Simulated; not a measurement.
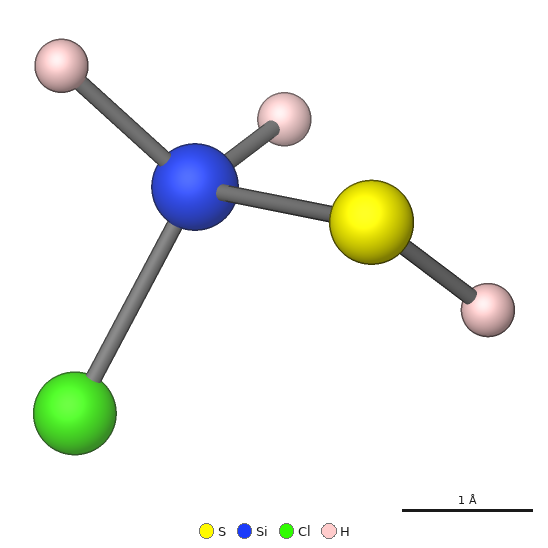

Identify the structure.

It has 6 atoms: 1 chlorine, 3 hydrogen, 1 sulfur and 1 silicon (ClH₃SSi). As SMILES it reads `S[SiH2]Cl`. It has no ring. Among its groups: Si–H bond. The point group is C1. Coordination: 1 S bent; 1 Si tetrahedral.

The parts below concern this one geometry. Atoms keep their numbers from picture to picture. The geometry was computed by an optimisation with PBE0-D4/def2-TZVP.

**Vibrations**

Harmonic vibrations computed with RKS PBE0-D4/def2-TZVP at a stationary point of the same level.

How many vibrational modes are there, and where do they lie?

Answer. 12 modes: 162, 218, 491, 508, 572, 695, 800, 870, 931, 2254, 2271, 2708 cm⁻¹.

**Charges**

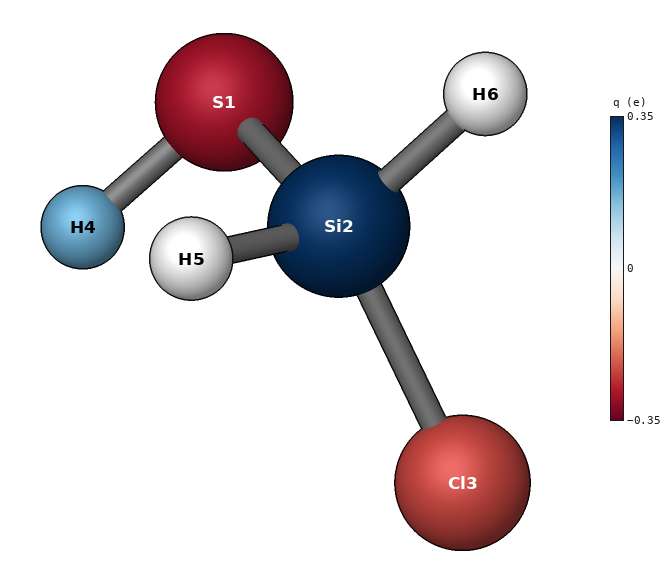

Atoms are coloured by their Mulliken charges. Level of theory: RKS PBE0-D4/def2-TZVP.

Give the Mulliken charges atom by atom.

```json
{"atom": "S1", "value (e)": "−0.29"}
{"atom": "Si2", "value (e)": "0.35"}
{"atom": "Cl3", "value (e)": "−0.23"}
{"atom": "H4", "value (e)": "0.18"}
{"atom": "H5", "value (e)": "0.00"}
{"atom": "H6", "value (e)": "0.00"}
```

**Electronic properties**

Properties computed with RKS r2SCANh-D4/def2-TZVPP.

What does the calculation give?

- HOMO energy (Kohn–Sham orbital): −7.44 eV
- LUMO energy (Kohn–Sham orbital): −0.27 eV
- HOMO–LUMO gap: 7.16 eV

Mulliken values depend strongly on the basis set and can even reverse the polarity of a bond.

Wall times with 6 atoms in the input: r2SCANh-D4/def2-TZVPP single point, 3.1 s; PBE0-D4/def2-TZVP relaxation, 18 s; PBE0-D4/def2-TZVP vibrational analysis, 44 s. They ran on 2 threads (processor not recorded). This isn't a like-for-like benchmark. The program was a development build.
